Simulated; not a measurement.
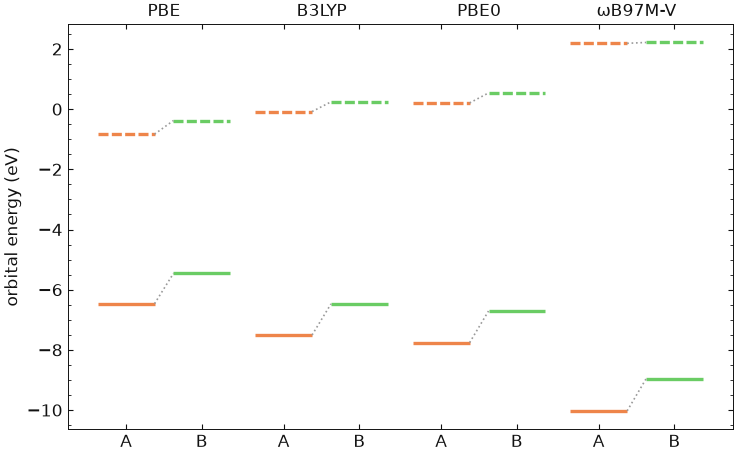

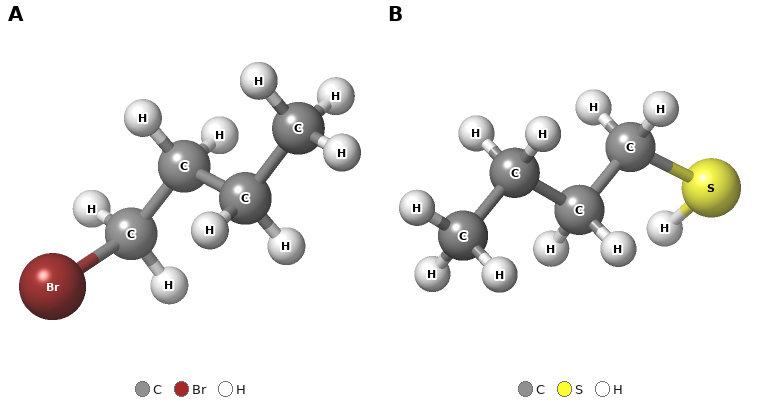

One change: A, C₄H₉Br (SMILES CCCCBr), becomes B, C₄H₁₀S (SMILES CCCCS). Br on C is replaced by SH. HOMO (solid) and LUMO (dashed) computed in def2-TZVPP at PBE0-D4/def2-TZVP geometries, both minima by their frequencies, gas phase. Empty levels above zero depend strongly on the basis.

Q: What does the change do to HOMO and LUMO?

A: PBE: the HOMO rises by 1.01 eV, the LUMO rises by 0.45 eV, and the separation goes from 5.63 to 5.08 eV. B3LYP: the HOMO rises by 1.03 eV, the LUMO rises by 0.32 eV, and the separation goes from 7.43 to 6.71 eV. PBE0: the HOMO rises by 1.05 eV, the LUMO rises by 0.33 eV, and the separation goes from 7.97 to 7.25 eV. ωB97M-V: the HOMO rises by 1.07 eV, the LUMO rises by 0.03 eV, and the separation goes from 12.22 to 11.18 eV.

Q: Do the functionals agree on the effect?

A: They agree on the direction for both levels; the HOMO shift lies between 1.01 and 1.07 eV and the LUMO shift between 0.03 and 0.45 eV, while the separations themselves differ by up to 6.6 eV between functionals.

Known limits of this run: one conformer of each flexible molecule.
